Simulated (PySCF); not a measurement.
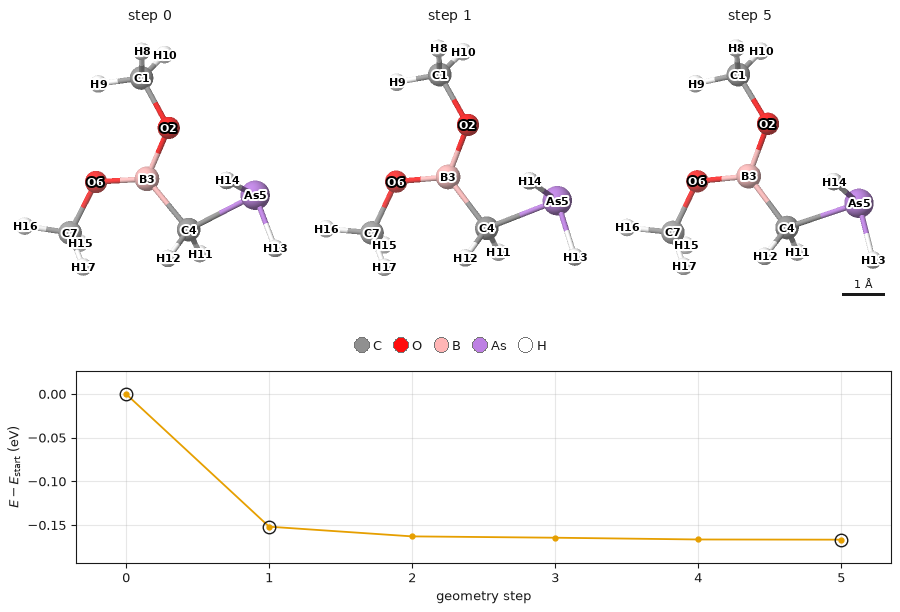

Frames of a relaxation of C3H10AsBO2, marked on the history of the run. Style: ball-and-stick. Shown at a tilt.

The start comes from GFN2-xTB. Its atoms were then displaced at random by about 0.01 Å.

The calculation used PBE0-D3(BJ)/def2-SVP geometry optimisation, gas phase in PySCF 2.14.0, density-fitted response routines. 

What happens along the run?

Over 5 geometry steps the energy falls by 0.167 eV. The largest move after the best rigid fit is that of H13, 0.28 Å. By element the largest moves are H 0.28 Å, As 0.21 Å, C 0.12 Å, O 0.10 Å, B 0.09 Å. Among the contacts that change: O2–As5 2.775 → 3.026 Å, B3–C4 1.631 → 1.579 Å, As5–H13 1.493 → 1.532 Å, C4–As5 1.951 → 1.978 Å. Among the angles between lasting bonds that change: O2–B3–C4 111.8° → 118.0°, B3–C4–As5 107.1° → 112.0°, C4–B3–O6 128.7° → 123.9°. The run took 80 s on 1 thread of Arm Neoverse V1 (shared host). From step 0 to 1: H13 moves most (0.21 Å), energy −0.152 eV. From step 1 to 5: H14 moves most (0.10 Å), energy −0.015 eV.

```
step  E − E(0), eV
   0        0.0000
   1       -0.1517
   2       -0.1628
   3       -0.1644
   4       -0.1664
   5       -0.1666
```
